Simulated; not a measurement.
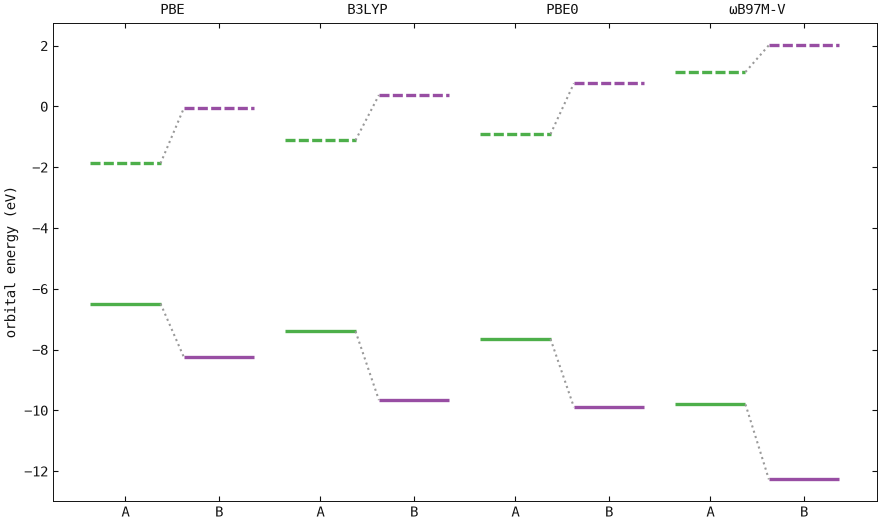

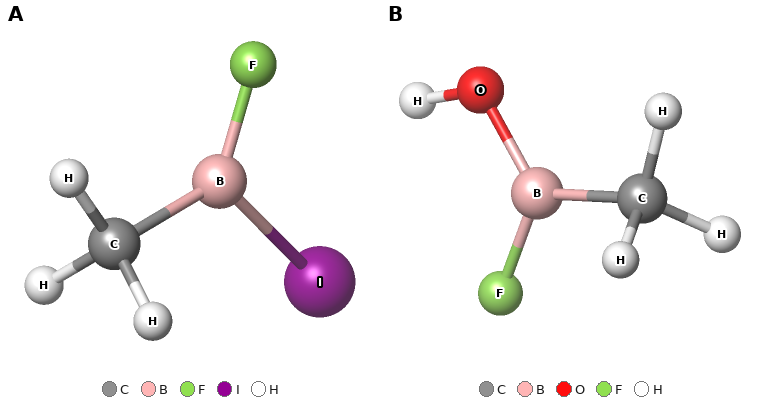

One change: A, CH₃BFI (SMILES CB(F)I), becomes B, CH₄BFO (SMILES CB(O)F). I on B is replaced by OH. HOMO (solid) and LUMO (dashed) computed in def2-TZVPP at PBE0-D4/def2-TZVP geometries, both minima by their frequencies, gas phase. Empty levels above zero depend strongly on the basis.

Q: What does the change do to HOMO and LUMO?

A: PBE: the HOMO falls by 1.77 eV, the LUMO rises by 1.82 eV, and the separation goes from 4.62 to 8.21 eV. B3LYP: the HOMO falls by 2.26 eV, the LUMO rises by 1.49 eV, and the separation goes from 6.28 to 10.04 eV. PBE0: the HOMO falls by 2.24 eV, the LUMO rises by 1.67 eV, and the separation goes from 6.74 to 10.65 eV. ωB97M-V: the HOMO falls by 2.47 eV, the LUMO rises by 0.88 eV, and the separation goes from 10.94 to 14.29 eV.

Q: Do the functionals agree on the effect?

A: They agree on the direction for both levels; the HOMO shift lies between −2.47 and −1.77 eV and the LUMO shift between 0.88 and 1.82 eV, while the separations themselves differ by up to 6.3 eV between functionals.

Known limits of this run: core potentials past krypton; spin-orbit coupling is left out, and with I it can shift these values.
